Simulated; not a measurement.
**C2H6O2Si: density, localisation and related maps**

Input

```
crystal:
  periodic: [false, false, false]
  atoms:
    - { symbol: O, position_ang: [-1.5766, 1.2415, 1.1354] }
    - { symbol: Si, position_ang: [-0.665, 0.8191, -0.1271] }
    - { symbol: C, position_ang: [-0.3185, -0.9748, -0.3268] }
    - { symbol: C, position_ang: [1.259, -0.4909, -0.2157] }
    - { symbol: O, position_ang: [0.9229, 0.7965, 0.3581] }
    - { symbol: H, position_ang: [-1.1522, 1.4827, 1.9499] }
    - { symbol: H, position_ang: [-0.8036, 1.6168, -1.3585] }
    - { symbol: H, position_ang: [-0.5132, -1.43, -1.2682] }
    - { symbol: H, position_ang: [-0.6045, -1.5928, 0.5593] }
    - { symbol: H, position_ang: [1.7134, -0.4089, -1.1508] }
    - { symbol: H, position_ang: [1.8037, -1.1163, 0.4652] }
basis:
  gaussian: { orbitals: def2-SVP }
hamiltonian:
  xc: pbe
  dispersion: d4
relax:
  f_tol: 0.02
  max_steps: 50
output:
  orbitals: {}
```

Run with:

```sh
dft run input.yaml --threads 2 --pin off --max-ram 3072MiB --backend cpu --events-out ev --progress --plain --runs-dir out
```

The fields are those of the relaxed geometry.

Computed with RKS PBE-D4/def2-SVP.

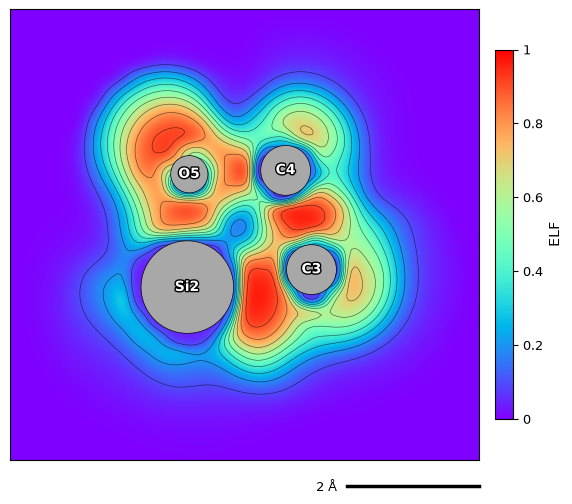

Figure 1. ELF on the plane of atoms Si2, O5 and C4. Grey discs cover the atomic cores.

Read the bonding off the picture.

Atoms in the plane: Si, C and O. C–O (1.46 Å): the ELF peaks at about 0.90 between the atoms; a polar covalent bond. C–C (1.55 Å): the ELF peaks at about 0.95 between the atoms (a covalent bond). C–Si (1.90 Å): the ELF peaks at about 0.95 between the atoms, as expected for localised, covalent bonding. The ELF also peaks beside O5, away from the bonds: lone-pair regions.

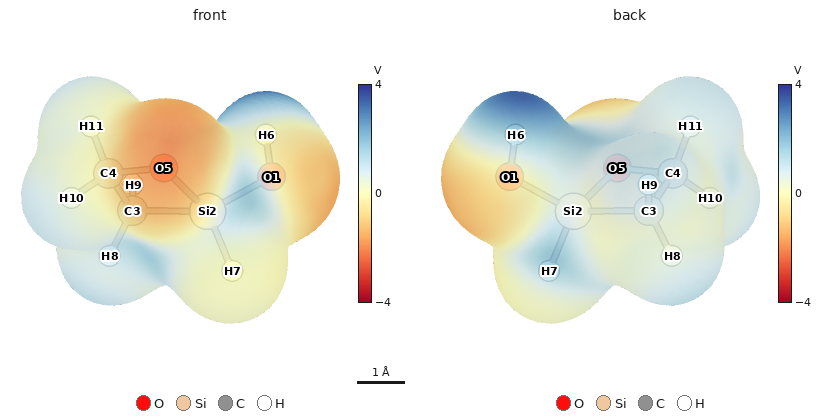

Figure 2. The molecular electrostatic potential painted on the density surface at 0.004 e/bohr³, seen from the front and from behind; the colour scale runs from red (negative) to blue (positive).

Where is the surface potential most negative and most positive?

The most negative region (about −1.9 V) lies over O5, the most positive (about +3.3 V) over H6. O5 is a likely acceptor of a hydrogen bond.

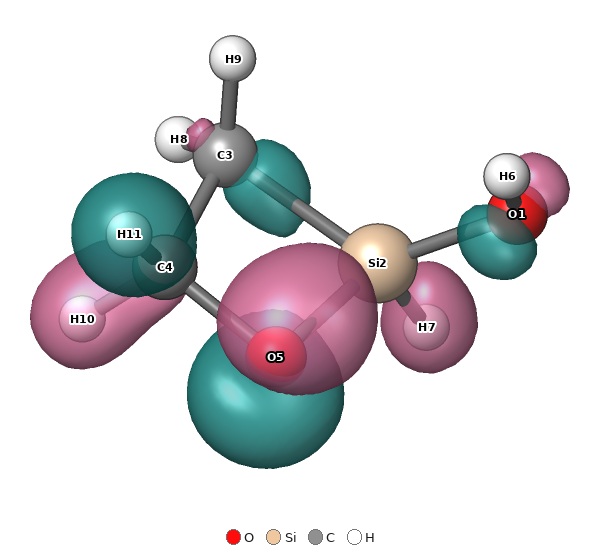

Figure 3. The HOMO at ±0.15 Å⁻³ᐟ² (teal and pink are the two phases), seen from one side.

Where does this orbital lie, and at what energy?

Its weight (Hirshfeld) is mainly on O5 (about 55 %), C4 (about 10 %) and H11 (about 5 %). Its energy is −6.25 eV.

Timing: the PBE-D4/def2-SVP relaxation behind this (11 atoms in its input) took 29 s of wall time on 2 threads of Arm Neoverse V1, with a peak memory of 0.14 GiB. The host was shared, so the time is rough. The program was a development build.
